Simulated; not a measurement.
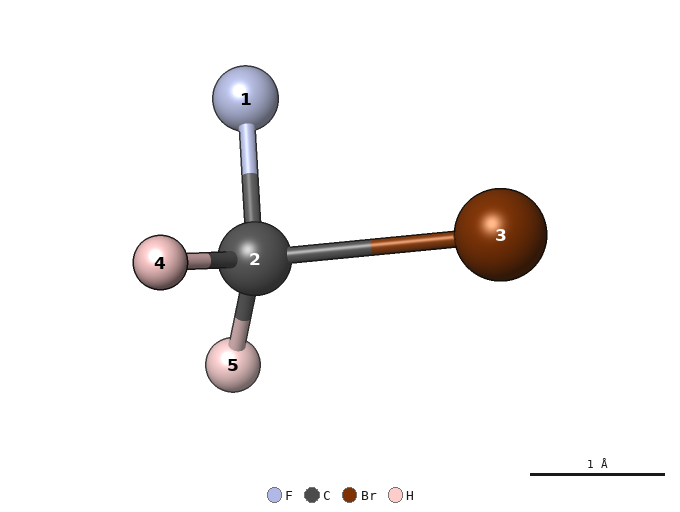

(Drawn from a calculation with the program.)

Orthographic view with a scale bar. Geometry: moved along internal coordinates away from the minimum.

Reconstruct the coordinates (Å) as seen: x to the right, y up, z towards the viewer, origin at the mean of the atomic positions.

```xyz
5
CH2BrF
F   -0.25   1.09  -0.63
C   -0.18  -0.11  -0.01
Br   1.66   0.07   0.55
H   -0.89  -0.14   0.82
H   -0.34  -0.91  -0.73
```

The run behind this (5 atoms in its input) needed 0.95 s of wall time on 2 threads (processor not recorded). The program was a development build.
